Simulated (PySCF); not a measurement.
## NMR shielding calculation of C$_{6}$H$_{9}$NSi

- system: C$_{6}$H$_{9}$NSi
- method: GIAO PBE0/pcSseg-1 NMR shielding, non-relativistic, gas phase (PySCF 2.14.0)

The geometry comes from this level: GFN2-xTB. Figures and captions count atoms from 1; the log counts them from 0 in places.

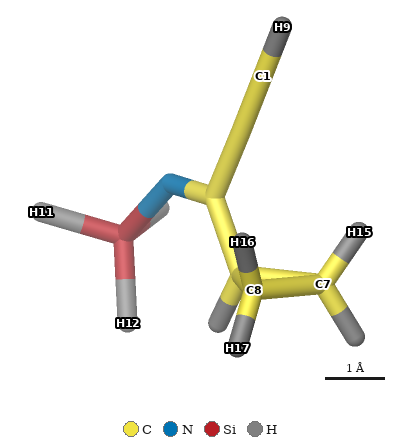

*The input geometry (stick view, seen at a tilt; atoms are numbered from 1 in the order of the input).*

Bond lengths as drawn: C–C 1.20 to 1.51 Å, C–H 1.05 to 1.08 Å, C–N 1.26 Å, H–Si 1.46 to 1.47 Å and N–Si 1.71 Å.

Input file
```
{"job": {"kind": "nmr", "xc": "PBE0", "basis": "pcSseg-1"}, "charge": 0, "multiplicity": 1}
C     -1.784260     2.315732     0.789177
C     -0.908000     1.533827     0.537863
C      0.149944     0.624464     0.231989
N      1.280241     1.106156    -0.058648
Si     2.826190     0.524888    -0.488491
C     -0.196242    -0.809978     0.294623
C     -1.162560    -1.295940     1.348310
C     -1.585543    -1.267920    -0.077733
H     -2.549379     3.000546     1.009393
H      3.682105     1.002103     0.595119
H      3.083791     1.179885    -1.768152
H      3.027133    -0.925997    -0.645721
H      0.632413    -1.457538     0.037874
H     -0.953284    -2.246911     1.814054
H     -1.580451    -0.558322     2.017046
H     -2.293427    -0.512124    -0.384028
H     -1.675668    -2.200840    -0.613123
```

The first line tells a small driver script what to run in PySCF; the rest is the geometry in Å.

Run as:
```bash
OMP_NUM_THREADS=1 python <driver script> task.json out
```

What the program printed
```
coarse grid: 14784 points
cycle   1  E = -577.5532493435  dE =  1.202e+00  |g| = 5.243e-01  |ddm| = 4.000e+00
cycle   2  E = -577.4787423825  dE =  7.451e-02  |g| = 7.918e-01  |ddm| = 1.920e+00
cycle   3  E = -577.6124826253  dE = -1.337e-01  |g| = 1.679e-01  |ddm| = 1.257e+00
cycle   4  E = -577.6189403258  dE = -6.458e-03  |g| = 4.158e-02  |ddm| = 1.991e-01
cycle   5  E = -577.6193356771  dE = -3.954e-04  |g| = 1.325e-02  |ddm| = 5.784e-02
cycle   6  E = -577.6193667701  dE = -3.109e-05  |g| = 7.580e-03  |ddm| = 1.831e-02
cycle   7  E = -577.6193800140  dE = -1.324e-05  |g| = 2.010e-03  |ddm| = 6.867e-03
cycle   8  E = -577.6193810415  dE = -1.027e-06  |g| = 2.795e-04  |ddm| = 1.853e-03
final grid: 138520 points
cycle   9  E = -577.6666513622  dE = -4.691e-05  |g| = 7.176e-03  |ddm| = 7.687e-02
cycle  10  E = -577.6666489714  dE =  2.391e-06  |g| = 7.932e-03  |ddm| = 1.637e-02
cycle  11  E = -577.6666645360  dE = -1.556e-05  |g| = 7.390e-04  |ddm| = 8.485e-03
cycle  12  E = -577.6666646176  dE = -8.156e-08  |g| = 4.621e-04  |ddm| = 9.799e-04
cycle  13  E = -577.6666646667  dE = -4.914e-08  |g| = 1.367e-04  |ddm| = 5.128e-04
cycle  14  E = -577.6666646712  dE = -4.516e-09  |g| = 3.649e-05  |ddm| = 1.639e-04
cycle  15  E = -577.6666646715  dE = -2.560e-10  |g| = 1.811e-05  |ddm| = 5.196e-05
```

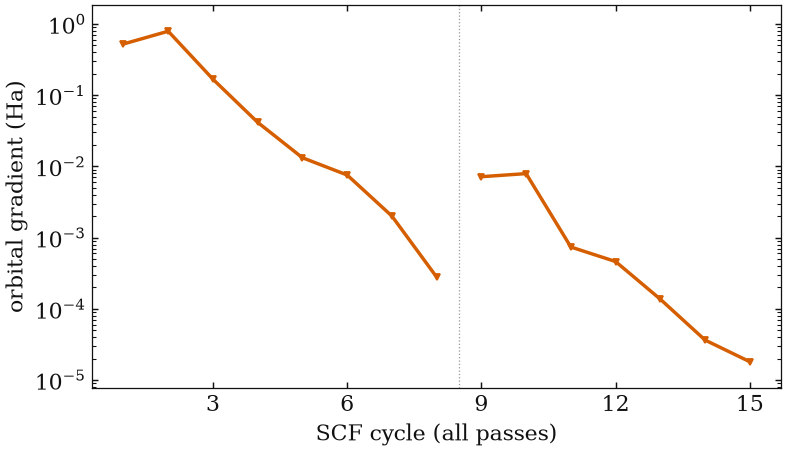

*Convergence of the self-consistent field: orbital gradient against the SCF cycle. The dotted line marks the change from a coarse to the final integration grid.*

The first 8 cycles use a coarse grid, the final grid takes over at cycle 9, and the field converges after 15 cycles in all.

```
converged SCF energy = -577.6666646715

GIAO shielding tensors (ppm)
atom      isotropic    diamagn.    paramagn.     s11        s22        s33       span
  0 C      104.034     259.182    -155.149     42.483     45.658    223.960    181.477
  1 C      103.573     259.110    -155.537      4.233     13.266    293.222    288.989
  2 C       15.632     247.746    -232.113    -94.167     29.392    111.672    205.839
  3 N     -108.794     323.935    -432.729   -477.467   -128.000    279.085    756.552
  4 Si     422.025     880.019    -457.994    391.228    398.289    476.558     85.330
  5 C      162.392     250.145     -87.753    109.952    154.168    223.056    113.104
  6 C      176.483     253.618     -77.135    148.098    175.572    205.780     57.682
  7 C      176.514     251.740     -75.225    148.114    175.553    205.876     57.763
  8 H       29.495      34.079      -4.583     24.698     25.569     38.219     13.521
  9 H       26.581      28.537      -1.956     23.714     25.167     30.862      7.149
 10 H       26.557      28.847      -2.290     23.590     25.196     30.886      7.296
 11 H       26.446      29.799      -3.353     22.834     26.227     30.276      7.442
 12 H       29.935      33.372      -3.437     22.642     29.189     37.973     15.331
 13 H       30.869      30.190       0.679     25.122     26.525     40.960     15.837
 14 H       30.565      30.878      -0.313     24.288     28.931     38.476     14.189
 15 H       30.501      30.830      -0.329     24.196     28.870     38.436     14.240
 16 H       30.863      30.168       0.695     25.097     26.524     40.967     15.870
```

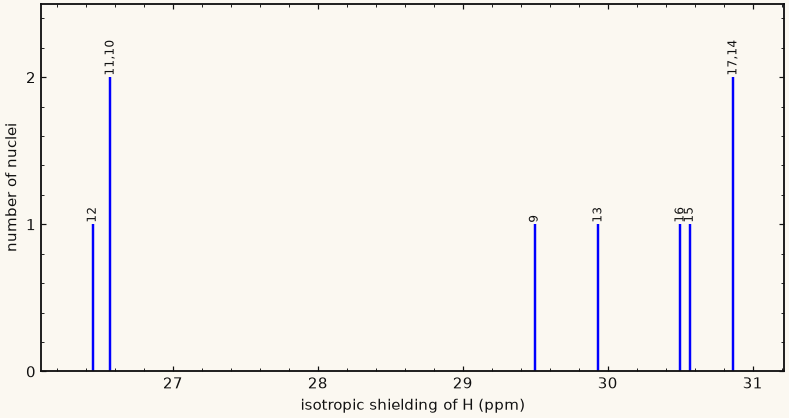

*Isotropic shieldings of the hydrogen nuclei in this fixed geometry, labelled by atom number; shielding grows to the right, so chemical shift grows to the left.*

The least shielded is H12 (26.4 ppm), the most shielded H14 (30.9 ppm).

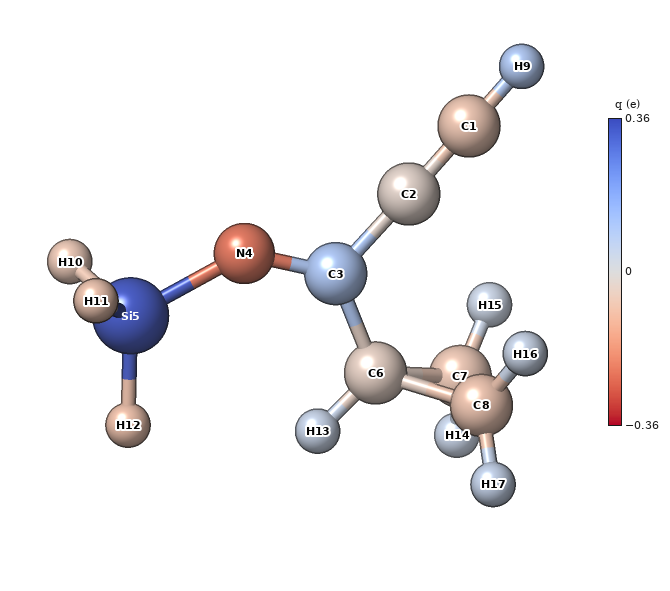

*Hirshfeld charges, as the colour of each atom (ball-and-stick view, seen at a tilt; atoms are numbered from 1 in the order of the input).*

By element: C −0.08 to +0.11, N −0.24, Si +0.34 and H −0.09 to +0.10 e.

Results in brief

```tsv
quantity	value
outcome	converged
total energy	−577.666665 hartree
HOMO	−7.01 eV
LUMO	−1.41 eV
dipole moment	2.45 D
isotropic shielding, C	15.6 to 176.5 ppm
isotropic shielding, N	−108.8 ppm
isotropic shielding, Si	422.0 ppm
isotropic shielding, H	26.4 to 30.9 ppm
hardware	1 CPU thread, shared host
wall time	26 s
peak memory	0.84 GiB
```

Hardware: one thread of Arm Neoverse V2. The machine was shared with other jobs.
